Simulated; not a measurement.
# Decaying states in the gap of NaLuSO

Aim: relax a made-up compound, NaLuSO, and see how good a tunnel barrier it would be. It is built by putting S for part of the O in the NaLuO2 structure of space group I4_1/amd, with the volume rescaled by atomic radii. The parent structure comes from the Materials Project.

Main program and level: unnamed code; PBE DFT, plane waves, PAW files, in the first sound run; inputs show where later runs differ.

The structure was built from a prototype and need not be the compound's stable phase.

## Step 1: Starting point

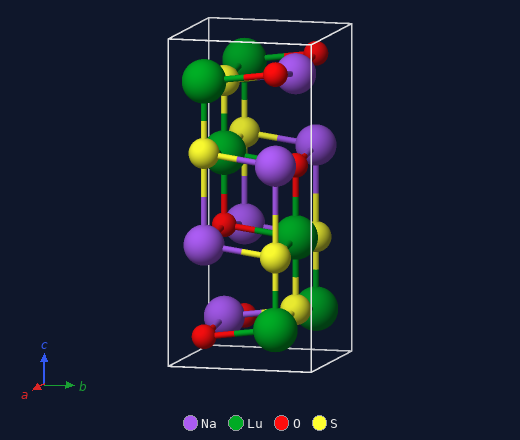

The starting structure, seen slightly off an axis (sodium purple, lutetium green, oxygen red, sulfur yellow). This picture shows the conventional cell, with its axes. Some periodic images of atoms are drawn too.

## Step 2: Cell and atoms at rest

The substituted atoms don't fit the parent's cell, so cell and atoms relax together. A small smearing keeps the run stable in case the gap closes on the way.

Input file input.yaml:

```yaml
crystal:
  lattice:
    - [-2.3494274415, 2.3494274415, 5.244761663]
    - [2.3494274415, -2.3494274415, 5.244761663]
    - [2.3494274415, 2.3494274415, -5.244761663]
  atoms:
    - { symbol: Na, position: [0.25, 0.75, 0.5] }
    - { symbol: Na, position: [0.5, 0.5, 0.0] }
    - { symbol: Lu, position: [0.75, 0.25, 0.5] }
    - { symbol: Lu, position: [0.0, 0.0, 0.0] }
    - { symbol: O, position: [0.970171, 0.470171, 0.5] }
    - { symbol: O, position: [0.779829, 0.779829, 0.0] }
    - { symbol: S, position: [0.220171, 0.220171, 0.0] }
    - { symbol: S, position: [0.529829, 0.029829, 0.5] }
kpoints:
  mp_grid: { grid: [6, 6, 6] }
scf:
  occupations: { method: gaussian, width: 0.03 }
hamiltonian:
  xc: pbe
output:
  forces: true
  stress: true
relax:
  f_tol: 0.02
  max_steps: 60
  cell: {}
```

Launch:

```console
> dft run input.yaml --threads 2 --pin off --max-ram 4096MiB --backend cpu --events-out ev --progress --plain --runs-dir out
```

Numbers of over 12 decimals in the logs are rounded to 6 here.

The program printed:

```text
Engine: dft, x86_64-unknown-linux-gnu
Pseudopotentials: kind: paw
Pseudopotential: Na, paw, valence charge 9, recommended cutoff 420 eV (normal), Na.paw
Pseudopotential: Lu, paw, valence charge 25, recommended cutoff 420 eV (normal), Lu.paw
Pseudopotential: O, paw, valence charge 6, recommended cutoff 420 eV (normal), O.paw
Pseudopotential: S, paw, valence charge 6, recommended cutoff 420 eV (normal), S.paw
Functional definition: PBE
  parameter kappa = 0.804
  parameter beta = 0.066725
  exchange = pbe_x(kappa = kappa, mu = beta*pi^2/3)
  correlation = pbe_c(beta = beta)
Crystal: 8 atoms, lattice volume = 115.800 Å³
Basis set: ecut = 420 eV, 2273 PW (Γ), exchange–correlation on 90×90×90 points (8 copies of the dense FFT grid, shifted against one another)
Bands: 56, of which v1, the nominal top of the filled ones, is band 46 counted from 1 (45 counted from 0)
Symmetry: 8 space group operations
Space group: Imma (ITA 74), of the structure as read, at distance tolerance 4.9e-5 Å
k-points: 46 of 216
Non-local potential: Na, projectors of the file, l = 0: 3, l = 1: 2, l = 2: 1
Non-local potential: Lu, projectors of the file, l = 0: 3, l = 1: 2, l = 2: 2, l = 3: 3
Non-local potential: O, projectors of the file, l = 0: 2, l = 1: 2, l = 2: 1
Non-local potential: S, projectors of the file, l = 0: 2, l = 1: 2, l = 2: 2
PAW form: soft (Blöchl's): semilocal exchange-correlation on the pseudo side does not see the compensation charge
PAW one-centre angular grid: Na, 110 points (default); XC on 64 Gauss nodes
PAW one-centre angular grid: Lu, 590 points (default); XC on 64 Gauss nodes
PAW one-centre angular grid: O, 110 points (default); XC on 64 Gauss nodes
PAW one-centre angular grid: S, 110 points (default); XC on 64 Gauss nodes
Initial density: superposition of atomic densities (neutral atoms: chi_scale 0, normalization atom), corrected by the library's trained network
Initial wavefunctions: pseudopotential atomic-orbital guess
Functional: x = pbe(κ = 0.804, μ = 0.219515), c = pbe(β = 0.066725)
SCF iter   1: F=—  HF=-35385.274103 eV  |F-HF|=—  |Δ(HF+E_count)|=         —  Δρ=2.93e-3  dr2=7.36e-3  ethr=1.77e-3  ⟨swp⟩=7.3  Hψ=11716  notcnv=0  defer=9
preconditioner: auto → Resta (q_TF=auto, 2.626 Å⁻¹)  ε∞=5.2  [insulator: Δε(μ)=1.935 eV  Ē_g=15.511 eV  σ=0.030 eV  W_gap=1.00  n_scr=32 (ndim 8)  ℏωp=31.6 eV  f_vac=0.030  D(μ)=0.00/eV (n_scr^D=0)  ε∞_Penn≈5.2]
SCF iter   2: F=—  HF=-35385.262588 eV  |F-HF|=—  |Δ(HF+E_count)|=   1.15e-2  Δρ=1.42e-3  dr2=1.70e-3  ethr=8.00e-6  ⟨swp⟩=3.0  Hψ=7762  notcnv=0  defer=168
SCF iter   3: F=—  HF=-35385.262200 eV  |F-HF|=—  |Δ(HF+E_count)|=   3.88e-4  Δρ=1.03e-3  dr2=1.12e-3  ethr=1.85e-6  ⟨swp⟩=3.0  Hψ=5037  notcnv=0  defer=168
SCF iter   4: F=—  HF=-35385.262354 eV  |F-HF|=—  |Δ(HF+E_count)|=   1.54e-4  Δρ=3.27e-4  dr2=1.65e-4  ethr=1.22e-6  ⟨swp⟩=2.1  Hψ=4288  notcnv=0  defer=168
SCF iter   5: F=—  HF=-35385.262432 eV  |F-HF|=—  |Δ(HF+E_count)|=   7.76e-5  Δρ=1.65e-4  dr2=4.02e-5  ethr=1.80e-7  ⟨swp⟩=2.0  Hψ=4400  notcnv=0  defer=168
SCF iter   6: F=—  HF=-35385.262436 eV  |F-HF|=—  |Δ(HF+E_count)|=   3.88e-6  Δρ=1.54e-4  dr2=2.57e-5  ethr=4.37e-8  ⟨swp⟩=2.0  Hψ=4168  notcnv=0  defer=168
SCF iter   7: F=—  HF=-35385.262432 eV  |F-HF|=—  |Δ(HF+E_count)|=   3.55e-6  Δρ=2.23e-5  dr2=5.54e-7  ethr=2.80e-8  ⟨swp⟩=2.0  Hψ=3952  notcnv=0  defer=168
SCF iter   8: F=—  HF=-35385.262433 eV  |F-HF|=—  |Δ(HF+E_count)|=   4.22e-7  Δρ=8.66e-6  dr2=9.91e-8  ethr=1.09e-10  ⟨swp⟩=4.9  Hψ=16080  notcnv=0
SCF iter   9: F=-35385.262433 eV  HF=-35385.262433 eV  |F-HF|=1.74e-8  |Δ(HF+E_count)|=   2.72e-8  Δρ=3.50e-6  dr2=1.26e-8  ethr=1.08e-10  ⟨swp⟩=6.1  Hψ=12898  notcnv=0
SCF 1 converged in 9 iterations: F = -35385.262433 eV  dr2 = 1.26e-8
  greatest PAW one-centre occupation: 0.999 electrons in one spin orbital (limit 2), on the Na atom at site 1 (counted from 0), in its partial waves of l = 0
relax step   1: F+E_penalty+E_count = -35385.26243267 eV  Δ(F+E_penalty+E_count) = +0.000e0 eV  max|allowed force component| = 5.239e0 eV/Å  Δτ_max = 0.0000 Å  P = +28.126 GPa  Ω = 115.800 Å³  (9 SCF iters, dr2 threshold 1.00e-7 eV, accepted)
Crystal: 8 atoms, lattice volume = 125.826 Å³
Basis set: ecut = 420 eV, 2467 PW (Γ), exchange–correlation on 90×90×90 points (8 copies of the dense FFT grid, shifted against one another)
Initial density: handed on by an earlier stage of this run
Initial wavefunctions: those handed on with the density
iter 1 solved again at ethr=1.18e-3 eV; its pass at ethr=3.10e-3 eV (dr2=1.08e0 eV) is discarded
SCF iter   1: F=—  HF=-35388.069772 eV  |F-HF|=—  |Δ(HF+E_count)|=         —  Δρ=2.11e-2  dr2=1.07e0  ethr=1.18e-3  ⟨swp⟩=2.0  Hψ=18543  notcnv=0
preconditioner: auto → Resta (q_TF=auto, 2.590 Å⁻¹)  ε∞=4.8  [insulator: Δε(μ)=2.538 eV  Ē_g=15.464 eV  σ=0.030 eV  W_gap=1.00  n_scr=34 (ndim 8)  ℏωp=30.3 eV  f_vac=0.048  D(μ)=0.00/eV (n_scr^D=0)  ε∞_Penn≈4.8]
SCF iter   2: F=—  HF=-35387.821250 eV  |F-HF|=—  |Δ(HF+E_count)|=   2.49e-1  Δρ=8.10e-3  dr2=1.48e-1  ethr=1.17e-3  ⟨swp⟩=5.3  Hψ=5791  notcnv=0
SCF iter   3: F=—  HF=-35387.782634 eV  |F-HF|=—  |Δ(HF+E_count)|=   3.86e-2  Δρ=4.34e-3  dr2=2.16e-2  ethr=1.61e-4  ⟨swp⟩=5.0  Hψ=6818  notcnv=0  defer=129
SCF iter   4: F=—  HF=-35387.779293 eV  |F-HF|=—  |Δ(HF+E_count)|=   3.34e-3  Δρ=2.22e-3  dr2=5.08e-3  ethr=2.35e-5  ⟨swp⟩=3.5  Hψ=6557  notcnv=0  defer=148
SCF iter   5: F=—  HF=-35387.778451 eV  |F-HF|=—  |Δ(HF+E_count)|=   8.42e-4  Δρ=1.36e-3  dr2=2.05e-3  ethr=5.53e-6  ⟨swp⟩=3.0  Hψ=7002  notcnv=0  defer=148
SCF iter   6: F=—  HF=-35387.777666 eV  |F-HF|=—  |Δ(HF+E_count)|=   7.85e-4  Δρ=3.66e-4  dr2=2.22e-4  ethr=2.22e-6  ⟨swp⟩=3.6  Hψ=6392  notcnv=0  defer=148
SCF iter   7: F=—  HF=-35387.777686 eV  |F-HF|=—  |Δ(HF+E_count)|=   1.99e-5  Δρ=1.09e-4  dr2=2.93e-5  ethr=2.41e-7  ⟨swp⟩=2.7  Hψ=5796  notcnv=0  defer=148
SCF iter   8: F=—  HF=-35387.777687 eV  |F-HF|=—  |Δ(HF+E_count)|=   7.66e-7  Δρ=5.38e-5  dr2=3.18e-6  ethr=3.18e-8  ⟨swp⟩=3.0  Hψ=5483  notcnv=0  defer=148
SCF iter   9: F=-35387.777687 eV  HF=-35387.777687 eV  |F-HF|=8.98e-8  |Δ(HF+E_count)|=   3.10e-7  Δρ=1.21e-5  dr2=1.85e-7  ethr=8.70e-10  ⟨swp⟩=7.9  Hψ=16388  notcnv=0
SCF 2 converged in 9 iterations: F = -35387.777687 eV  dr2 = 1.85e-7
relax step   2: F+E_penalty+E_count = -35387.77768716 eV  Δ(F+E_penalty+E_count) = -2.515e0 eV  max|allowed force component| = 1.830e0 eV/Å  Δτ_max = 0.1169 Å  P = +11.930 GPa  Ω = 125.826 Å³  energy of the carried Pulay correction = -1.495e-2 eV  (9 SCF iters, dr2 threshold 8.00e-7 eV, accepted)
Crystal: 8 atoms, lattice volume = 137.535 Å³
[...]
relax step   7: F+E_penalty+E_count = -35388.78895857 eV  Δ(F+E_penalty+E_count) = -1.705e-2 eV  max|allowed force component| = 2.567e-1 eV/Å  Δτ_max = 0.1473 Å  P = -0.533 GPa  Ω = 146.997 Å³  energy of the carried Pulay correction = -4.279e-2 eV  (8 SCF iters, dr2 threshold 8.00e-7 eV, accepted)
relax step   8: F+E_penalty+E_count = -35388.81010521 eV  Δ(F+E_penalty+E_count) = -2.115e-2 eV  max|allowed force component| = 8.333e-2 eV/Å  Δτ_max = 0.0487 Å  P = +0.236 GPa  Ω = 145.048 Å³  energy of the carried Pulay correction = -4.041e-2 eV  (7 SCF iters, dr2 threshold 8.00e-7 eV, accepted)
relax step   9: F+E_penalty+E_count = -35388.81240567 eV  Δ(F+E_penalty+E_count) = -2.300e-3 eV  max|allowed force component| = 2.021e-2 eV/Å  Δτ_max = 0.0079 Å  P = -0.060 GPa  Ω = 145.394 Å³  energy of the carried Pulay correction = -4.084e-2 eV  (6 SCF iters, dr2 threshold 8.00e-7 eV, accepted)
relax step  10: F+E_penalty+E_count = -35388.81267017 eV  Δ(F+E_penalty+E_count) = -2.645e-4 eV  max|allowed force component| = 2.686e-3 eV/Å  Δτ_max = 0.0028 Å  P = +0.020 GPa  Ω = 145.251 Å³  energy of the carried Pulay correction = -4.066e-2 eV  (6 SCF iters, dr2 threshold 4.16e-8 eV, accepted)
relax step  11: F+E_penalty+E_count = -35388.97956883 eV  Δ(F+E_penalty+E_count) = -1.669e-1 eV  max|allowed force component| = 2.384e-2 eV/Å  Δτ_max = 0.0000 Å  P = +1.411 GPa  Ω = 145.251 Å³  stress off target by 1.86e0 GPa  SCF on the basis re-selected at this cell (its energy is not comparable with the rows above)  (9 SCF iters)
relax step  12: F+E_penalty+E_count = -35388.99490368 eV  Δ(F+E_penalty+E_count) = -1.533e-2 eV  max|allowed force component| = 7.064e-2 eV/Å  Δτ_max = 0.0380 Å  P = +0.018 GPa  Ω = 148.271 Å³  energy of the carried Pulay correction = -4.366e-3 eV  (8 SCF iters, dr2 threshold 8.00e-7 eV, accepted)
relax step  13: F+E_penalty+E_count = -35388.99291943 eV  Δ(F+E_penalty+E_count) = +1.984e-3 eV  max|allowed force component| = 1.346e-1 eV/Å  Δτ_max = 0.0188 Å  P = +0.005 GPa  Ω = 148.549 Å³  energy of the carried Pulay correction = -4.887e-3 eV  (8 SCF iters, dr2 threshold 3.12e-7 eV, rejected (line search))
relax step  14: F+E_penalty+E_count = -35388.99649354 eV  Δ(F+E_penalty+E_count) = -1.590e-3 eV  max|allowed force component| = 2.143e-3 eV/Å  Δτ_max = 0.0077 Å  P = +0.013 GPa  Ω = 148.408 Å³  energy of the carried Pulay correction = -4.617e-3 eV  (11 SCF iters, accepted)
relax step  15: F+E_penalty+E_count = -35388.99645212 eV  Δ(F+E_penalty+E_count) = +4.142e-5 eV  max|allowed force component| = 1.373e-3 eV/Å  Δτ_max = 0.0018 Å  P = +0.001 GPa  Ω = 148.441 Å³  energy of the carried Pulay correction = -4.675e-3 eV  (6 SCF iters, dr2 threshold 6.62e-9 eV, accepted)
relax step  16: F+E_penalty+E_count = -35389.00166141 eV  Δ(F+E_penalty+E_count) = -5.209e-3 eV  max|allowed force component| = 2.109e-3 eV/Å  Δτ_max = 0.0000 Å  P = +0.016 GPa  Ω = 148.441 Å³  stress off target by 5.76e-2 GPa  SCF on the basis re-selected at this cell (its energy is not comparable with the rows above)  (8 SCF iters)
relax step  17: F+E_penalty+E_count = -35389.00160439 eV  Δ(F+E_penalty+E_count) = +5.701e-5 eV  max|allowed force component| = 5.565e-4 eV/Å  Δτ_max = 0.0018 Å  P = -0.001 GPa  Ω = 148.492 Å³  energy of the carried Pulay correction = -8.848e-5 eV  (6 SCF iters, dr2 threshold 8.29e-9 eV, accepted)
iter 1 solved again at ethr=2.81e-8 eV; its pass at ethr=3.10e-3 eV (dr2=2.58e-5 eV) is discarded
SCF iter   1: F=—  HF=-35389.001510 eV  |F-HF|=—  |Δ(HF+E_count)|=         —  Δρ=7.41e-5  dr2=1.86e-7  ethr=2.81e-8  ⟨swp⟩=4.3  Hψ=21140  notcnv=0
SCF iter   2: F=—  HF=-35389.001705 eV  |F-HF|=—  |Δ(HF+E_count)|=   1.95e-4  Δρ=3.75e-5  dr2=4.80e-8  ethr=2.02e-10  ⟨swp⟩=2.1  Hψ=4738  notcnv=0
SCF iter   3: F=—  HF=-35389.001765 eV  |F-HF|=—  |Δ(HF+E_count)|=   6.02e-5  Δρ=2.51e-6  dr2=2.41e-9  ethr=5.22e-11  ⟨swp⟩=2.0  Hψ=4331  notcnv=0
SCF iter   4: F=—  HF=-35389.001765 eV  |F-HF|=—  |Δ(HF+E_count)|=   2.19e-7  Δρ=6.98e-7  dr2=8.56e-10  ethr=2.62e-12  ⟨swp⟩=2.0  Hψ=4682  notcnv=0
SCF iter   5: F=—  HF=-35389.001765 eV  |F-HF|=—  |Δ(HF+E_count)|=  1.89e-10  Δρ=4.16e-7  dr2=3.73e-10  ethr=1.00e-12  ⟨swp⟩=2.0  Hψ=4042  notcnv=0
SCF iter   6: F=—  HF=-35389.001765 eV  |F-HF|=—  |Δ(HF+E_count)|=  9.31e-10  Δρ=2.55e-7  dr2=1.38e-10  ethr=1.00e-12  ⟨swp⟩=2.0  Hψ=3584  notcnv=0
SCF iter   7: F=-35389.001765 eV  HF=-35389.001765 eV  |F-HF|=3.64e-11  |Δ(HF+E_count)|=  1.16e-10  Δρ=1.22e-7  dr2=2.02e-11  ethr=1.00e-12  ⟨swp⟩=5.8  Hψ=11141  notcnv=0
SCF 18 converged in 7 iterations: F = -35389.001765 eV  dr2 = 2.02e-11
relax step  18: F+E_penalty+E_count = -35389.00176521 eV  Δ(F+E_penalty+E_count) = -1.608e-4 eV  max|allowed force component| = 5.981e-4 eV/Å  Δτ_max = 0.0000 Å  P = -0.001 GPa  Ω = 148.492 Å³  stress off target by 4.20e-3 GPa  SCF on the basis re-selected at this cell (its energy is not comparable with the rows above)  (7 SCF iters)
basis re-selected at this cell: Δ(F+E_penalty+E_count) = -1.608e-4 eV, ΔP = +0.000 GPa vs the last step (what re-selecting the basis moved, of the pressure what is left beyond the Pulay correction that the steps carried, after the strain that the cell walked since its last selection, with what the two solves' SCF thresholds leave and, on support functions, any second-order correction that the steps lacked; it is no m [...]
SCF converged after 7 iterations
Free energy (F): -35389.001765 eV
Harris-Foulkes:  -35389.001765 eV  (|F-HF|=3.64e-11)
Internal energy: -35389.001765 eV  (E = F + TS)
E sigma→0 (E₀):  -35389.001765 eV
Fermi energy:    8.814081 eV
--- Per-component energies (eV) ---
  E_band       = -554.858322
  E_kinetic    = 1644.305835
  E_local      = -19400.599793  (includes V_loc(G=0)·N_el)
  E_nonlocal   = 1536.068673
  E_hartree    = 8051.343536
  E_xc         = -861.026361
  E_vxc        = -986.260345  (∫ρ·V_xc dr)
  E_paw        = -16789.462216  (= ΣΔE_a)
  E_vpaw       = 548.935315  (= ΣTr[D̂ρ^β])
  E_aug_tail   = 0.004904  (compensation charges beyond the density's cutoff)
  E_ewald      = -9569.636343
  E_smearing   = -0.000000  (= −TS)
  E_closure    = -0.000000  (closes the sum)
  Σ components = -35389.001765   (vs F -35389.001765, Δ=0.00e0)
--- Forces (eV/Å), atoms counted from 1 ---
  atom   1  Na     0.00000000    -0.00000000     0.00050930
  atom   2  Na    -0.00000000     0.00000000    -0.00050930
  atom   3  Lu     0.00000000     0.00000000    -0.00059813
  atom   4  Lu    -0.00000000    -0.00000000     0.00059813
  atom   5  O     -0.00000000     0.00000000     0.00002357
  atom   6  O      0.00000000    -0.00000000    -0.00002357
  atom   7  S      0.00000000     0.00000000     0.00044219
  atom   8  S     -0.00000000    -0.00000000    -0.00044219
  max |Σ_I F_I| component: 1.73e-18 eV/Å
--- Stress (GPa, compression-positive) ---
       -0.004199      -0.000000       0.000000
       -0.000000       0.001449      -0.000000
        0.000000      -0.000000      -0.000350
  P = ⅓ Tr σ = -0.0010 GPa (-0.010 kbar)
--- Relaxed structure (15 steps of the walk, 14 accepted, 3 SCFs on fresh bases) ---
  F+E_penalty+E_count = -35389.00176521 eV   max|allowed force component| = 5.981e-4 eV/Å   (the final SCF, on the basis selected at the relaxed cell)
  cell:  # Å, volume = 148.4924 Å³
    - [-2.337825, 2.652415, 5.986744]
    - [2.337825, -2.652415, 5.986744]
    - [2.337825, 2.652415, -5.986744]
  atoms:
    - { symbol: Na, position: [0.289653, 0.789653, 0.500000] }
    - { symbol: Na, position: [0.460347, 0.460347, 0] }
    - { symbol: Lu, position: [0.768643, 0.268643, 0.500000] }
    - { symbol: Lu, position: [-0.018643, -0.018643, 0] }
    - { symbol: O, position: [0.946612, 0.446612, 0.5] }
    - { symbol: O, position: [0.803388, 0.803388, 0] }
    - { symbol: S, position: [0.217674, 0.217674, 0] }
    - { symbol: S, position: [0.532326, 0.032326, 0.5] }
```

Run time: 2 min. Hardware: 2 threads of Intel Xeon 6975P-C (Granite Rapids), shared host; peak memory 0.71 GiB; 3.9 min of CPU time.

Relaxation path:

```
step  energy less that of the first step (eV)  largest force component (eV/Å)  pressure (GPa)  volume (Å³)
   1                                   0.0000                          5.2386           28.13       115.80
   2                                  -2.5153                          1.8296           11.93       125.83
   3                                  -3.2678                          1.0987            4.97       137.54
   4                                  -3.4455                          0.2543            0.09       142.56
   5                                  -3.4755                          0.0810           -0.10       143.48
   6                                  -3.5095                          0.2679            0.12       145.11
   7                                  -3.5265                          0.2567           -0.53       147.00
   8                                  -3.5477                          0.0833            0.24       145.05
   9                                  -3.5500                          0.0202           -0.06       145.39
  10                                  -3.5502                          0.0027            0.02       145.25
 11*                                  -3.7171                          0.0238            1.41       145.25
  12                                  -3.7325                          0.0706            0.02       148.27
  13                                  -3.7305                          0.1346            0.01       148.55
  14                                  -3.7341                          0.0021            0.01       148.41
  15                                  -3.7340                          0.0014            0.00       148.44
 16*                                  -3.7392                          0.0021            0.02       148.44
  17                                  -3.7392                          0.0006            0.00       148.49
 18*                                  -3.7393                          0.0006            0.00       148.49
```

Relaxation steps marked * repeat the geometry before them on a plane-wave basis chosen anew for their cell, so energy and pressure can jump there. Relaxation step 13 was tried and not accepted.

Forces are held to the 8 operations that the run works with; a distortion that breaks them can't arise in this run.

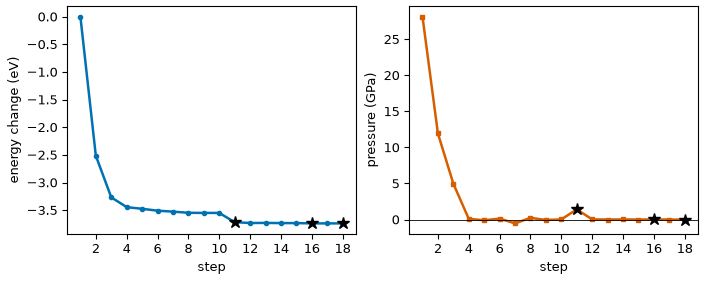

Energy and pressure along the relaxation. Stars mark steps on a basis chosen anew.

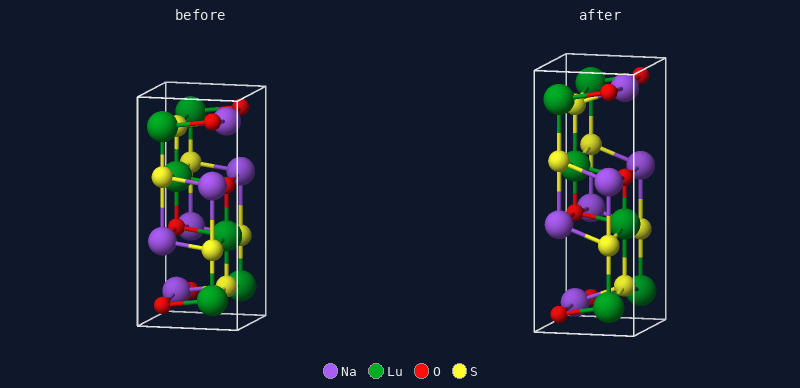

The structure before and after the relaxation, drawn at the same scale.

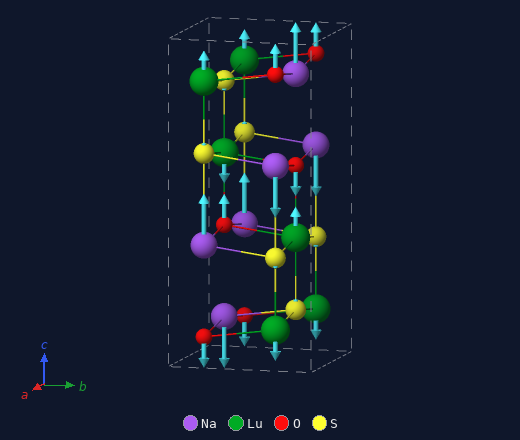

Displacements in the relaxation, exaggerated, measured against the changing cell; the longest in the cell stands for 0.47 Å. Some periodic images of atoms are drawn too.

```
     cell as run  before   after   change
           a (Å)   6.209   6.953  +12.0 %
           b (Å)   6.209   6.953  +12.0 %
           c (Å)   6.209   6.953  +12.0 %
           α (°)  135.53  140.70   +3.8 %
           β (°)  135.53  135.15   -0.3 %
           γ (°)   64.71   61.13   -5.5 %
volume (Å³/atom)   14.48   18.56  +28.2 %
```

The atoms that moved most (Å, as changes of fractional coordinates times the final cell):

```
atom     dx     dy      dz  length
 Na2  0.000  0.000  -0.475   0.475
 Na1  0.000  0.000   0.475   0.475
  O6  0.000  0.000   0.282   0.282
  O5  0.000  0.000  -0.282   0.282
 Lu3  0.000  0.000   0.223   0.223
 Lu4  0.000  0.000  -0.223   0.223
  S7  0.000  0.000  -0.030   0.030
  S8  0.000  0.000   0.030   0.030
```

Numbers from this step:

```
free energy  : -35389.0018 eV
Fermi energy : 8.814 eV
pressure     : -0.001033 GPa
```

The largest force component on a free atom ends at 6.0e-4 eV/Å.

(Continued in part 2 of 2.)

[Logs are printed without paths, hosts, clocks, repeated set-up lines and the standing remarks that a program may print on its own settings, such as how far it seeks lower states.]

[Hosts, paths, dates, database ids (printed as entryN), source tags and the programs' standing remarks are cut or masked in the printed files.]
